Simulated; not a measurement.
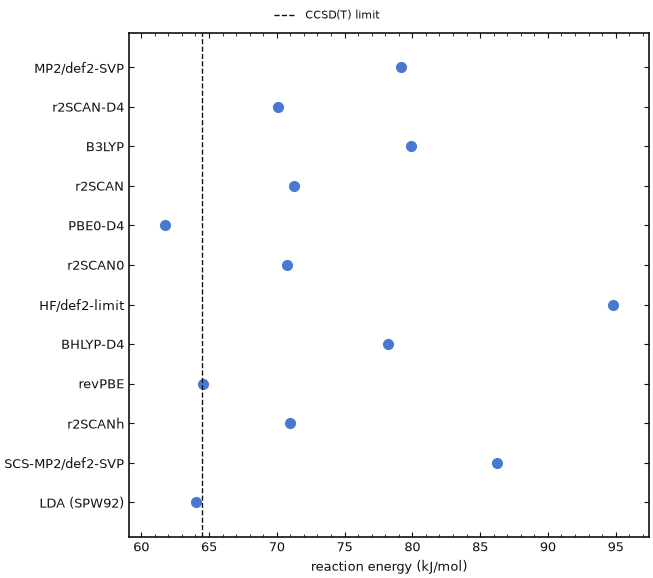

Electronic reaction energy of BSiNH₅F (FBN[SiH3]) + H₂S (S) → BSiNH₆S ([SiH3]NBS) + HF (F) (SMILES in brackets) at several levels (functionals in def2-TZVPP unless a basis is named), isolated molecules at PBE0-D4 triple-zeta geometries, minima by their frequencies, no zero-point or thermal terms. The line is frozen-core CCSD(T) at the basis limit (MP2 extrapolated from triple and quadruple zeta, plus CCSD(T) less MP2 in a smaller set). No dispersion term is added to B3LYP, r2SCAN, r2SCAN0, revPBE and r2SCANh. The distance of MP2/def2-SVP and SCS-MP2/def2-SVP to the limit includes basis error.

What range do the values span, the line included?

From 61.7 kJ/mol (PBE0-D4) to 94.8 kJ/mol (HF/def2-limit).

Which level comes closest to the line (CCSD(T) limit), and which misses most?

Closest revPBE (64.5 kJ/mol), against 64.5 kJ/mol; farthest HF/def2-limit (94.8 kJ/mol).

Caveats: one conformer of each flexible molecule.
